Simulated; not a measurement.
**From PBEsol to G0W0: AsP (buckled honeycomb monolayer)**

Aim: the quasiparticle gap of AsP (buckled honeycomb monolayer), starting from PBEsol.

Method: PBEsol, then G0W0 on it, plane waves, PAW.

## (1) Set-up

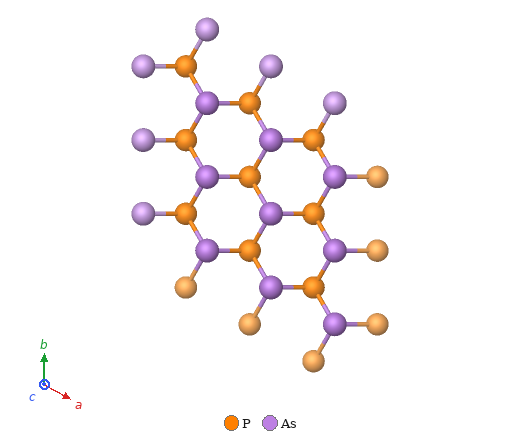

The starting structure, seen from above (phosphorus orange, arsenic purple). 3×3×1 cells are drawn. Some periodic images of atoms are drawn too.

The cell holds 2 atoms: 1 P and 1 As. Cell: a = 3.273 Å, b = 3.273 Å, c = 29.700 Å, α = 90.0°, β = 90.0°, γ = 120.0°. Vacuum lies along c.

The start is a generated structure, not a measured one. The Coulomb interaction is cut off across the vacuum.

The logs state that the PAW files were generated under PBE.

## (2) Relaxation

The structure is relaxed first.

This step: DFT, PBEsol, plane waves, PAW; PAW set soft_1.

Contents of input.yaml:

```yaml
crystal:
  lattice:
    - [3.2727468745, 0.0, 0.0]
    - [-1.6363734372, 2.8342819335, 0.0]
    - [0.0, 0.0, 29.7]
  atoms:
    - { symbol: P, position: [0.3333333333, 0.6666666667, 0.4791012333] }
    - { symbol: As, position: [0.6666666667, 0.3333333333, 0.5208987667] }
  periodic: [true, true, false]
kpoints:
  mp_grid: { grid: [9, 9, 1] }
hamiltonian:
  xc: pbesol
  pseudopotentials: { kind: paw, paw: { folder: soft_1 }, xc_functional: pbe }
scf:
  occupations: { method: fermi_dirac, width: 0.02 }
relax:
  f_tol: 0.01
  max_steps: 100
  cell: {}
output:
  write_density: true
  write_potential: true
  elf: true
  volumetric_format: npy
```

Launch:

```bash
$ dft run input.yaml --threads 4 --pin off --max-ram 17510MiB --backend cpu --events-out ev --progress --plain --runs-dir out
```

Numbers of over 12 decimals in the logs are rounded to 6 here.

The log of the run:

```text
Engine: dft, aarch64-unknown-linux-gnu
Pseudopotentials: kind: paw
Pseudopotential: P, paw, valence charge 5, recommended cutoff 420 eV (normal), soft_1/P.paw
Pseudopotential: As, paw, valence charge 15, recommended cutoff 420 eV (normal), soft_1/As.paw
Functional definition: PBEsol
  exchange = pbesol_x
  correlation = pbesol_c
Crystal: 2 atoms, lattice volume = 275.494 Å³
Basis set: ecut = 420 eV, 5499 PW (Γ), exchange–correlation on 48×48×400 points (8 copies of the dense FFT grid, shifted against one another)
Bands: 14, of which v1, the nominal top of the filled ones, is band 10 counted from 1 (9 counted from 0)
Symmetry: 6 space group operations
Space group: P3m1 (ITA 156), of the structure as read, at distance tolerance 6.5e-5 Å
k-points: 12 of 81 (time reversal used)
Non-local potential: P, projectors of the file, l = 0: 2, l = 1: 2, l = 2: 1
Non-local potential: As, projectors of the file, l = 0: 2, l = 1: 2, l = 2: 3, l = 3: 1
PAW form: soft (Blöchl's): semilocal exchange-correlation on the pseudo side does not see the compensation charge
PAW frozen core: P, regenerated for the run's functional, and the local potential with it (the file was generated under x = pbe(κ = 0.804, μ = 0.219515), c = pbe(β = 0.066725))
PAW frozen core: As, regenerated for the run's functional, and the local potential with it (the file was generated under x = pbe(κ = 0.804, μ = 0.219515), c = pbe(β = 0.066725))
PAW one-centre angular grid: P, 110 points (default); XC on 64 Gauss nodes
PAW one-centre angular grid: As, 590 points (default); XC on 64 Gauss nodes
Initial density: superposition of atomic densities (neutral atoms: chi_scale 0, normalization atom)
Initial wavefunctions: pseudopotential atomic-orbital guess
Functional: x = pbesol(κ = 0.804, μ = 0.123457), c = pbesol(β = 0.046)
iter 1 solved again at ethr=2.73e-3 eV; its pass at ethr=3.10e-3 eV (dr2=5.46e-1 eV) is discarded
SCF iter   1: F=—  HF=-5552.765158 eV  |F-HF|=—  |Δ(HF+E_count)|=         —  Δρ=1.42e-2  dr2=5.38e-1  ethr=2.73e-3  ⟨swp⟩=1.1  Hψ=2078  notcnv=0
preconditioner: auto → none  [insulator: Δε(μ)=1.984 eV  Ē_g=10.612 eV  σ=0.020 eV  W_gap=1.00  n_scr=16 (ndim 8)  ℏωp=7.1 eV  f_vac=0.802  D(μ)=0.00/eV (n_scr^D=0)  ε∞_Penn≈1.4]
SCF iter   2: F=—  HF=-5552.728041 eV  |F-HF|=—  |Δ(HF+E_count)|=   3.71e-2  Δρ=7.69e-3  dr2=7.10e-1  ethr=2.69e-3  ⟨swp⟩=4.5  Hψ=491  notcnv=0
SCF iter   3: F=—  HF=-5552.746007 eV  |F-HF|=—  |Δ(HF+E_count)|=   1.80e-2  Δρ=6.67e-3  dr2=8.50e-1  ethr=2.69e-3  ⟨swp⟩=4.6  Hψ=504  notcnv=0
SCF iter   4: F=—  HF=-5552.629343 eV  |F-HF|=—  |Δ(HF+E_count)|=   1.17e-1  Δρ=1.52e-3  dr2=3.44e-3  ethr=2.69e-3  ⟨swp⟩=3.4  Hψ=443  notcnv=0
SCF iter   5: F=—  HF=-5552.628051 eV  |F-HF|=—  |Δ(HF+E_count)|=   1.29e-3  Δρ=3.67e-4  dr2=4.72e-4  ethr=1.72e-5  ⟨swp⟩=4.9  Hψ=525  notcnv=0
SCF iter   6: F=—  HF=-5552.627967 eV  |F-HF|=—  |Δ(HF+E_count)|=   8.43e-5  Δρ=1.35e-4  dr2=2.36e-5  ethr=2.36e-6  ⟨swp⟩=2.8  Hψ=250  notcnv=0
SCF iter   7: F=—  HF=-5552.627949 eV  |F-HF|=—  |Δ(HF+E_count)|=   1.82e-5  Δρ=2.32e-5  dr2=6.46e-7  ethr=1.18e-7  ⟨swp⟩=2.8  Hψ=321  notcnv=0
SCF iter   8: F=—  HF=-5552.627949 eV  |F-HF|=—  |Δ(HF+E_count)|=   1.31e-7  Δρ=9.04e-6  dr2=6.12e-7  ethr=5.00e-10  ⟨swp⟩=15.8  Hψ=1732  notcnv=0
SCF iter   9: F=-5552.627948 eV  HF=-5552.627948 eV  |F-HF|=6.85e-8  |Δ(HF+E_count)|=   3.21e-7  Δρ=2.79e-6  dr2=6.11e-8  ethr=5.00e-10  ⟨swp⟩=11.8  Hψ=1403  notcnv=0
SCF 1 converged in 9 iterations: F = -5552.627948 eV  dr2 = 6.11e-8
  greatest PAW one-centre occupation: 0.999 electrons in one spin orbital (limit 2), on the As atom at site 1 (counted from 0), in its partial waves of l = 2
relax step   1: F+E_penalty+E_count = -5552.62794837 eV  Δ(F+E_penalty+E_count) = +0.000e0 eV  max|allowed force component| = 1.951e0 eV/Å  Δτ_max = 0.0000 Å  P = +5.265 N/m  Ω = 275.494 Å³  fix = [c, alpha, beta]  reactions: c +0.000 N/m  (9 SCF iters, dr2 threshold 1.00e-7 eV, accepted)
[...]
relax step   2: F+E_penalty+E_count = -5552.78161358 eV  Δ(F+E_penalty+E_count) = -1.537e-1 eV  max|allowed force component| = 1.936e-1 eV/Å  Δτ_max = 0.0436 Å  P = +2.190 N/m  Ω = 283.669 Å³  energy of the carried Pulay correction = -1.754e-4 eV  fix = [c, alpha, beta]  reactions: c +0.000 N/m  (7 SCF iters, dr2 threshold 2.00e-7 eV, accepted)
[...]
relax step   3: F+E_penalty+E_count = -5552.81049466 eV  Δ(F+E_penalty+E_count) = -2.888e-2 eV  max|allowed force component| = 7.999e-2 eV/Å  Δτ_max = 0.0056 Å  P = +0.314 N/m  Ω = 295.624 Å³  energy of the carried Pulay correction = -4.228e-4 eV  fix = [c, alpha, beta]  reactions: c +0.000 N/m  (6 SCF iters, dr2 threshold 2.00e-7 eV, accepted)
[...]
relax step   4: F+E_penalty+E_count = -5552.81118650 eV  Δ(F+E_penalty+E_count) = -6.918e-4 eV  max|allowed force component| = 1.083e-2 eV/Å  Δτ_max = 0.0010 Å  P = +0.028 N/m  Ω = 297.402 Å³  energy of the carried Pulay correction = -4.587e-4 eV  fix = [c, alpha, beta]  reactions: c +0.000 N/m  (5 SCF iters, dr2 threshold 2.00e-7 eV, accepted)
[...]
relax step   5: F+E_penalty+E_count = -5552.81119114 eV  Δ(F+E_penalty+E_count) = -4.637e-6 eV  max|allowed force component| = 3.911e-4 eV/Å  Δτ_max = 0.0003 Å  P = +0.002 N/m  Ω = 297.544 Å³  energy of the carried Pulay correction = -4.616e-4 eV  fix = [c, alpha, beta]  reactions: c +0.000 N/m  (6 SCF iters, dr2 threshold 7.33e-9 eV, accepted)
[...]
relax step   6: F+E_penalty+E_count = -5552.81185036 eV  Δ(F+E_penalty+E_count) = -6.592e-4 eV  max|allowed force component| = 8.744e-4 eV/Å  Δτ_max = 0.0000 Å  P = +0.013 N/m  Ω = 297.544 Å³  fix = [c, alpha, beta]  reactions: c +0.000 N/m  stress off target by 1.33e-2 N/m on what of the cell is left free  SCF on the basis re-selected at this cell (its energy is not comparable with the rows above)  (7 SCF iters)
basis re-selected at this cell: Δ(F+E_penalty+E_count) = -6.592e-4 eV, ΔP = +0.011 N/m vs the last step (what re-selecting the basis moved, of the pressure what is left beyond the Pulay correction that the steps carried, after the strain that the cell walked since its last selection, with what the two solves' SCF thresholds leave and, on support functions, any second-order correction that the steps lacked; it is no m [...]
SCF converged after 7 iterations
Free energy (F): -5552.811850 eV
Harris-Foulkes:  -5552.811850 eV  (|F-HF|=1.08e-10)
Internal energy: -5552.811850 eV  (E = F + TS)
E sigma→0 (E₀):  -5552.811850 eV
Fermi energy:    -4.889046 eV
--- Per-component energies (eV) ---
  E_band       = -518.429904
  E_kinetic    = 163.862083
  E_local      = -25811.554870  (includes V_loc(G=0)·N_el)
  E_nonlocal   = -358.540374
  E_hartree    = 12871.026261
  E_xc         = -140.801306
  E_vxc        = -132.947646  (∫ρ·V_xc dr)
  E_paw        = -2514.514518  (= ΣΔE_a)
  E_vpaw       = -121.301667  (= ΣTr[D̂ρ^β])
  E_aug_tail   = -0.000007  (compensation charges beyond the density's cutoff)
  E_ewald      = 10236.698356
  E_core_change = 1.012526  (= ΣΔE_core)
  E_smearing   = -0.000000  (= −TS)
  E_closure    = -0.000000  (closes the sum)
  Σ components = -5552.811850   (vs F -5552.811850, Δ=0.00e0)
--- Forces (eV/Å), atoms counted from 1 ---
  atom   1  P      0.00000000    -0.00000000     0.00087448
  atom   2  As    -0.00000000     0.00000000    -0.00087435
  max |Σ_I F_I| component: 1.29e-7 eV/Å
--- 2D stress c σ (N/m, compression-positive) ---
        0.013297       0.000000       0.000000
       -0.000000       0.013297       0.000000
        0.000000       0.000000       0.000000
  P = ½ c Tr σ = 0.0133 N/m
--- Band table (eV; the first three rows and the last of 12) ---
  k-point 0: bands = [... 6 lower, -12.5823, -6.3582, -5.7187, -5.7187, -2.8253, -1.9362, -1.9362, -0.6943]
  k-point 1: bands = [... 6 lower, -12.4946, -7.1533, -6.2531, -6.1157, -2.6651, -1.4990 (-1.4990°), -1.4078, -0.4136]
  k-point 2: bands = [... 6 lower, -12.4240, -9.0695, -6.8465, -6.0599, -3.6061, -0.8808 (-0.8808°), -0.8050, 0.0927]
  k-point 11: bands = [... 6 lower, -15.2709, -10.7544, -7.7390, -7.6632, -3.8027, -0.7761, -0.6392, 2.5275]
  ° read free of the cell's end (the report's vacuum.weakly_bound_levels)
--- Relaxed structure (5 steps of the walk, 5 accepted, 1 SCFs on fresh bases) ---
  F+E_penalty+E_count = -5552.81185036 eV   max|allowed force component| = 8.744e-4 eV/Å   (the final SCF, on the basis selected at the relaxed cell)
  cell:  # Å, volume = 297.5438 Å³
    - [3.401198, -3.000048233816175e-11, 0]
    - [-1.700599, 2.945524, 0]
    - [0, 0, 29.7]
  atoms:
    - { symbol: P, position: [0.333333, 0.666667, 0.477781] }
    - { symbol: As, position: [0.666667, 0.333333, 0.522219] }
```

Elapsed: 8.2 s, on 4 threads of Arm Neoverse V1, shared host; peak memory 0.52 GiB.

The steps of the relaxation:

```
step  energy less that of the first step (eV)  largest force component (eV/Å)  volume (Å³)
   1                                   0.0000                          1.9509       275.49
   2                                  -0.1537                          0.1936       283.67
   3                                  -0.1825                          0.0800       295.62
   4                                  -0.1832                          0.0108       297.40
   5                                  -0.1832                          0.0004       297.54
  6*                                  -0.1839                          0.0009       297.54
```

Relaxation steps marked * repeat the geometry before them on a plane-wave basis chosen anew for their cell, so energy and pressure can jump there.

The run keeps the 6 symmetry operations that it works with, so distortions that break them were not tested.

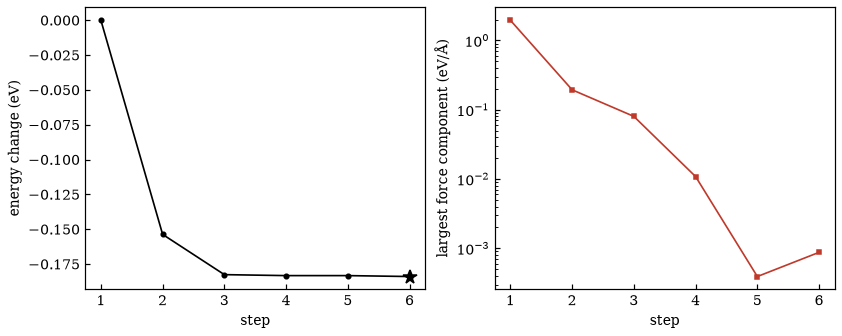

Energy and largest force along the relaxation. Stars mark steps on a basis chosen anew.

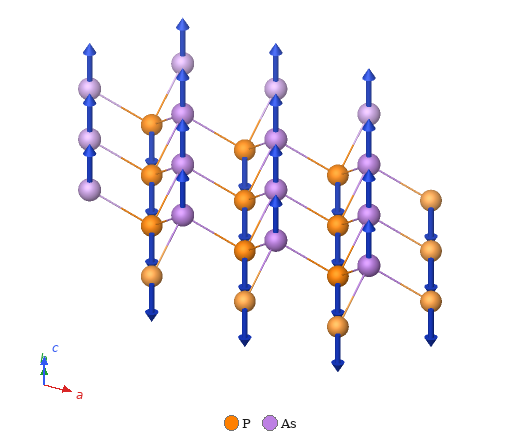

Displacements in the relaxation, exaggerated, measured against the changing cell; the longest in the cell stands for 0.04 Å. 3×3×1 cells are drawn. Some periodic images of atoms are drawn too.

```
cell as run  before  after  change
      a (Å)   3.273  3.401  +3.9 %
      b (Å)   3.273  3.401  +3.9 %
```

The atoms that moved most (Å, along periodic axes as changes of fractional coordinates times the final cell, across vacuum about the mean position):

```
atom     dx     dy      dz  length
  P1  0.000  0.000  -0.039   0.039
 As2  0.000  0.000   0.039   0.039
```

The relaxed structure:

```xyz
2
Lattice="3.4012 0.0000 0.0000 -1.7006 2.9455 0.0000 0.0000 0.0000 29.7000" Properties=species:S:1:pos:R:3
P     0.0000    1.9637   14.1901
As    1.7006    0.9818   15.5099
```

## (3) The PBEsol band structure

Levels along a band path and on the mesh show where this functional puts the band edges.

The cell differs from the one that the last finished run ended in (c 29.700 → 25.800 Å).

Contents of input.yaml:

```yaml
crystal:
  lattice:
    - [3.4011980971, 0.0, 0.0]
    - [-1.7005990485, 2.9455239554, 0.0]
    - [0.0, 0.0, 25.8]
  atoms:
    - { symbol: P, position: [0.3333333333, 0.6666666667, 0.4744223159] }
    - { symbol: As, position: [0.6666666667, 0.3333333333, 0.5255776841] }
  periodic: [true, true, false]
kpoints:
  mp_grid: { grid: [6, 6, 1] }
  band_path:
    path:
      - [0, 0, 0]
      - [0.5, 0, 0]
      - [0.3333333333333, 0.3333333333333, 0]
      - [0, 0, 0]
    npoints: 10
hamiltonian:
  xc: pbesol
  pseudopotentials: { kind: paw, paw: { folder: soft_1 }, xc_functional: pbe }
scf:
  occupations: { method: fermi_dirac, width: 0.02 }
  n_extra_bands: 4
output:
  eigenvalues: true
  forces: true
  stress: true
  write_density: true
  write_potential: true
  elf: true
  volumetric_format: npy
```

The log of the run:

```text
[...]
Crystal: 2 atoms, lattice volume = 258.472 Å³
Basis set: ecut = 420 eV, 5091 PW (Γ), exchange–correlation on 48×48×360 points (8 copies of the dense FFT grid, shifted against one another)
Bands: 14, of which v1, the nominal top of the filled ones, is band 10 counted from 1 (9 counted from 0)
Symmetry: 6 space group operations
[...]
k-points: 7 of 36 (time reversal used)
[...]
SCF iter   9: F=-5552.786841 eV  HF=-5552.786841 eV  |F-HF|=1.02e-8  |Δ(HF+E_count)|=   5.98e-8  Δρ=1.60e-6  dr2=1.46e-8  ethr=5.00e-10  ⟨swp⟩=16.9  Hψ=902  notcnv=0
SCF 1 converged in 9 iterations: F = -5552.786841 eV  dr2 = 1.46e-8
[...]
NSCF: frozen V_eff on 31 k-points
WARN: The output density's exchange-correlation potential varies sharply where the density is thin. Do not read a vacuum level from v_tot or v_xc, or from such a field of the output density. On a cell that repeats whose density bears no net charge and no dipole along the vacuum's axis use v_es (v_loc + v_h of the components); under efield.dipole_correction with no amplitude use v_es + v_field, which holds any externa [...]
SCF converged after 9 iterations
Free energy (F): -5552.786841 eV
[...]
Internal energy: -5552.786841 eV  (E = F + TS)
E sigma→0 (E₀):  -5552.786841 eV
Fermi energy:    -4.875246 eV
[...]
--- Forces (eV/Å), atoms counted from 1 ---
  atom   1  P      0.00000000     0.00000000     0.03844661
  atom   2  As    -0.00000000    -0.00000000    -0.03846186
  max |Σ_I F_I| component: 1.53e-5 eV/Å
--- 2D stress c σ (N/m, compression-positive) ---
        0.168605      -0.000000       0.000000
       -0.000000       0.168605       0.000000
        0.000000       0.000000       0.000000
  P = ½ c Tr σ = 0.1686 N/m
--- Band table (eV; the first three rows and the last of 7) ---
  k-point 0: bands = [... 6 lower, -12.5694, -6.3485, -5.7030, -5.7030, -2.8134, -1.9223, -1.9223, -0.6890]
  k-point 1: bands = [... 6 lower, -12.4101, -8.1660, -6.4628, -6.1366, -3.1228, -1.1343 (-1.1343°), -0.8386, -0.1145]
  k-point 2: bands = [... 6 lower, -13.1475, -9.7484, -7.4393, -6.3120, -4.0255, -1.7662, -0.6997, 0.9991]
  k-point 6: bands = [... 6 lower, -15.2556, -10.7406, -7.7268, -7.6507, -3.7906, -0.7658, -0.6284, 2.5366]
  ° read free of the cell's end (the report's vacuum.weakly_bound_levels)
```

Elapsed: 2.2 s, on 4 threads; peak memory 0.46 GiB; 7.8 s of CPU time.

This step gave:

| Item | Value |
| --- | --- |
| filled bands | 10 |
| gap | 1.678 eV |
| valence top at | Γ |
| conduction bottom at | k = (0.000, 0.333, 0.000) |
| least direct gap | 2.149 eV |
| cell height | 25.80 Å |
| thickness between outer atoms | 1.320 Å |
| ionisation potential (top face) | 5.468 eV |
| electron affinity (top face) | 3.791 eV |

Over mesh and path the gap is 1.678 eV, from k = Γ to k = (0.000, 0.333, 0.000). The least direct gap found is 2.149 eV, at k = (0.300, 0.000, 0.000). The program's warnings for this run: xc potential rough in thin density.

The electronic bands at the labelled points (eV, zero at the top of the highest nominally filled band):

```
point  band 7  band 8  band 9  band 10  band 11  band 12  band 13  band 14
    Γ   -6.87   -0.65    0.00     0.00     2.89     3.78     3.78     5.01
    M   -9.05   -3.45   -2.11    -1.61     1.95     3.22     4.94     6.25
    K   -9.55   -5.04   -2.02    -1.95     1.91     4.94     5.07     8.24
    Γ   -6.87   -0.65    0.00     0.00     2.89     3.78     3.78     5.01
```

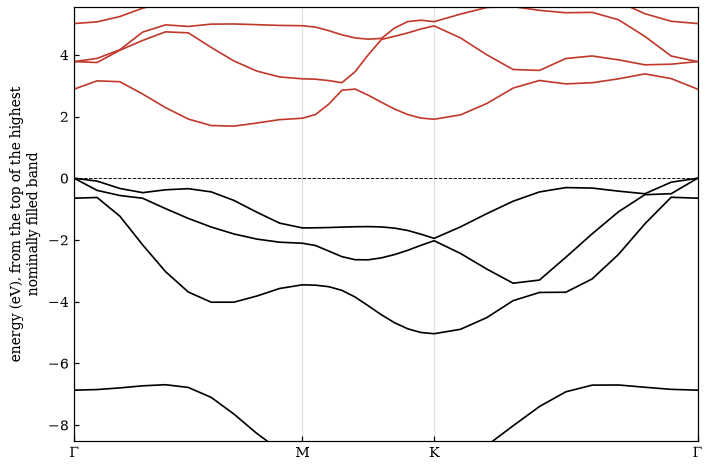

Electronic bands along the path; lines of filled and empty bands in two colours.

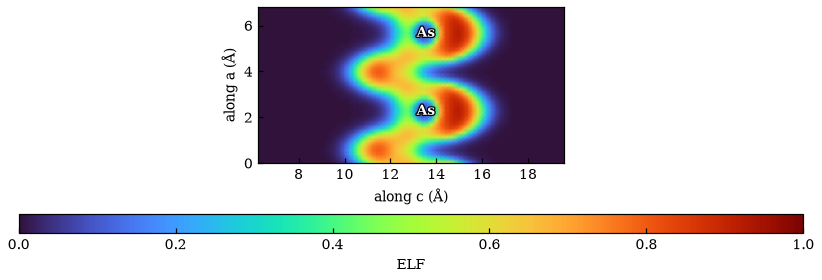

ELF in the ca plane at fractional y = 0.333, with atoms of As within 0.2 Å of it. It is the smooth field of the valence electrons, not physical close to the nuclei. The far vacuum is left out of the map.

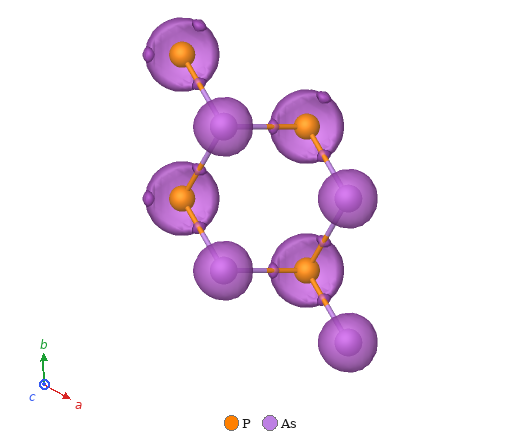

Surface of ELF = 0.85. 2×2×1 cells are drawn.

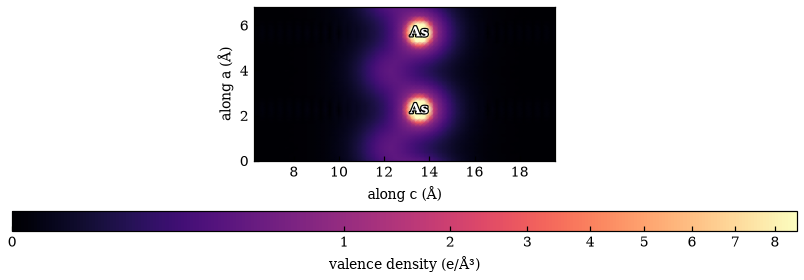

Valence density in the ca plane at fractional y = 0.333, with atoms of As within 0.2 Å of it. It is the smooth field of the valence electrons, not physical close to the nuclei. The colour scale is stretched toward low values. The far vacuum is left out of the map.

(Part 1 of 2 ends here.)

[Paths, hosts, dates, memory and timing lines, banners, echoed tables and standing remarks are left out of the program output.]

[Logs are printed without paths, hosts, clocks, repeated set-up lines and the standing remarks that a program may print on its own settings, such as how far it seeks lower states.]

[Runs of the session that timed out or met a known fault of the program may be left out.]

[Cells called generated may have been cut or substituted from an entry of the Crystallography Open Database or the Materials Project.]

[Hosts, paths, dates, database ids (printed as entryN), source tags and the programs' standing remarks are cut or masked in the printed files.]
